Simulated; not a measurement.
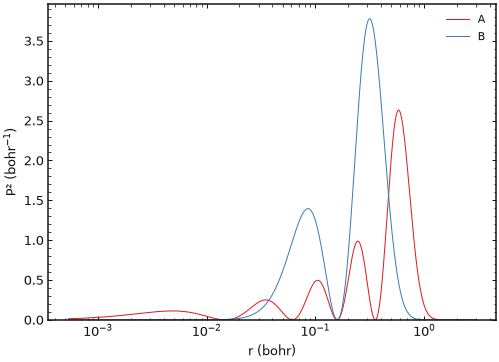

Pu³¹⁺ (Z = 94, 63 electrons) in the configuration [Kr] 4d10 4f14 5s2 5p1. Computed with the in-house radial solver: scalar-relativistic Kohn-Sham, BLYP, spin-unpolarised, spherical densities, finite nucleus.

The plot shows the radial probability densities P² of 5s and 4d.

Which curve belongs to which orbital?

A is 5s; B is 4d. 4d: outer maximum at 0.315 bohr, ⟨r⟩ = 0.340 bohr, 1 node, eigenvalue −1645 eV; 5s: outer maximum at 0.582 bohr, ⟨r⟩ = 0.590 bohr, 4 nodes, eigenvalue −1123 eV.

The run behind this needed 0.16 s on one thread (processor not recorded).
